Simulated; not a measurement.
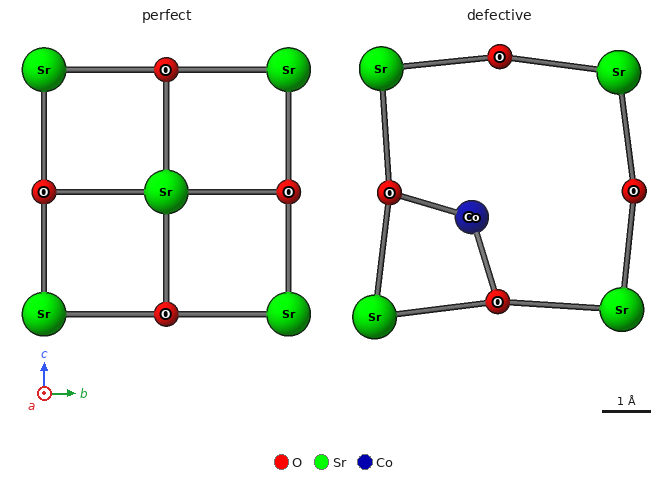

Left: perfect SrO. Right: the same region with one point defect, after relaxing the atoms in a supercell of 64 sites. A ball-and-stick model of the atoms within 4.6 Å of one point, in a slice 4.2 Å thick across the line of sight, seen along the a axis.

Method: DFT, PBEsol, PAW, plane waves. Settings: plane-wave cutoff 420 eV; k-point mesh 1 × 1 × 1; mesh shifted by (0.25, 0.25, 0.25); collinear spin. Fermi-Dirac smearing of 0.01 eV. The axes drawn are those of the host's conventional cell.

### What kind of defect was made?

A strontium atom is replaced by cobalt.

The charge state of the cell is 0.

### How does the lattice respond?

In the host the Sr atom has 6 O at 2.56 Å; the Co atom ends with 3 O at 1.86 to 1.92 Å. Of the host's atoms, an oxygen atom moves furthest from its site, by 0.27 Å. The Co atom itself moves 0.93 Å from where it was put. The cell's net moment is 3.00 μB.

Time and hardware: the PBEsol relaxation behind this (64 atoms in its input) needed 20 s of wall time on one NVIDIA GB200 GPU, with 8 threads of Arm Neoverse V2. The machine was shared, so the time is rough. The program was a development build.
